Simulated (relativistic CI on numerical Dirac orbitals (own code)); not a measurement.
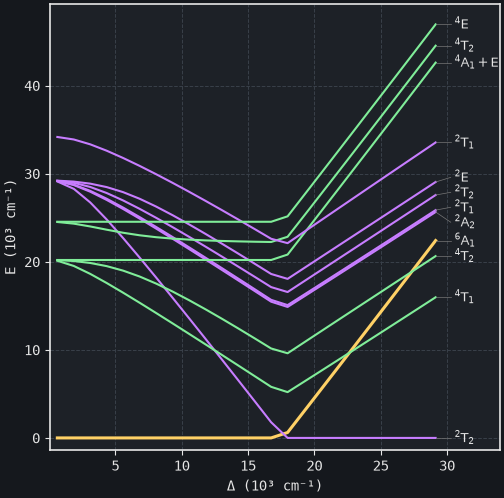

Energies of the terms of d⁵ in an octahedral field as Δ is swept, with B = 620 cm⁻¹, C = 2,800 cm⁻¹. Parametric ligand-field model of a d shell (Racah B and C, crystal field, no spin-orbit coupling), computed by exact diagonalisation. Parity subscripts are left off.

Q: What does the diagram show?

A: The ground state changes: ⁶A₁ from Δ = 620 cm⁻¹, then ²T₂ from Δ = 17,980 cm⁻¹. This is a change of spin, from S = 2.5 to S = 0.5, between Δ = 16,740 cm⁻¹ and Δ = 17,980 cm⁻¹.
